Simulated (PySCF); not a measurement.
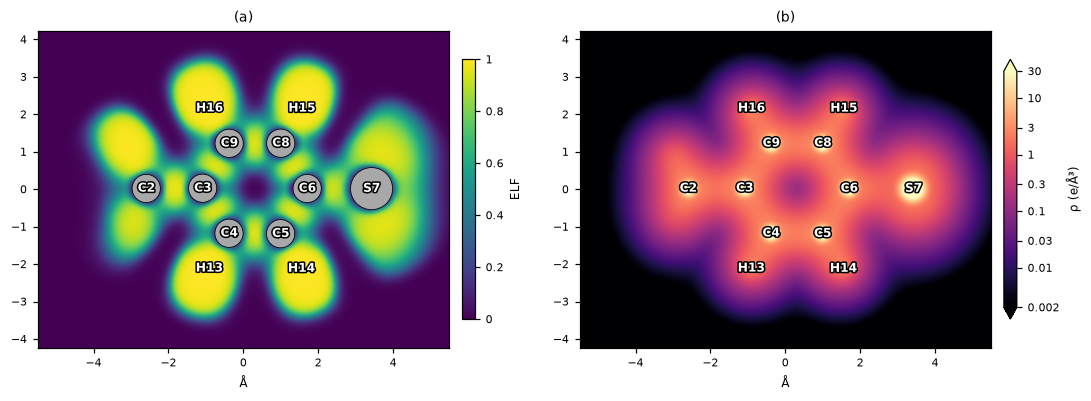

Figure 1: C$_{7}$H$_{7}$OS (doublet). (a) ELF; (b) total electron density on the plane of atoms C6, C8 and H15. Grey discs cover the atomic cores in the ELF map.

Geometry: GFN2-xTB.

Computed with PySCF, UKS B3LYP, pcH-1 on C H O S, non-relativistic, mean-field spin-orbit, GIAO.

Input

```
{"job": {"kind": "epr", "basis": "pcH-1"}, "charge": 0, "multiplicity": 2}
O      2.756499     0.528843    -0.535246
C      2.050348    -0.229361     0.425525
C      0.559089    -0.113154     0.242379
C     -0.104078    -0.957489    -0.647456
C     -1.457142    -0.829691    -0.867758
C     -2.185064     0.161174    -0.196353
S     -3.877091     0.323272    -0.455664
C     -1.520051     1.015271     0.693124
C     -0.166302     0.876180     0.902763
H      2.492486     0.241092    -1.416515
H      2.352574    -1.286228     0.375380
H      2.352767     0.177327     1.392924
H      0.448581    -1.729414    -1.165353
H     -1.969567    -1.487355    -1.553145
H     -2.082864     1.779066     1.207487
H      0.342217     1.539412     1.586496
```

Launched as:

```sh
OMP_NUM_THREADS=1 python probes_run.py task.json out
```

Interpret the plot.

- Atoms in the plane: C, S and H.
- C–C (1.38 Å): ρ is about 2.1 e/Å³ halfway; the ELF peaks at about 0.95 between the atoms (localised, covalent bonding).
- C–S (1.72 Å): the density is about 1.4 e/Å³ at the midpoint; the ELF peaks at about 0.90 between the atoms (a covalent bond).
- C–C (1.51 Å): the density is about 1.7 e/Å³ at the midpoint; the ELF peaks at about 0.95 between the atoms: a covalent bond.
- C–H (1.08 Å): the density is about 2.1 e/Å³ at the midpoint; the ELF climbs to about 1 towards the hydrogen, as it does in any bond to H; an ordinary covalent bond to hydrogen.
- The ELF also peaks beside S7, away from the bonds: non-bonding electrons, paired or unpaired.

Cost: the PySCF run behind this (16 atoms in its input) took 82 s of wall time on one thread of Arm Neoverse V2, with a peak memory of 1 GiB. The host was shared with other jobs.
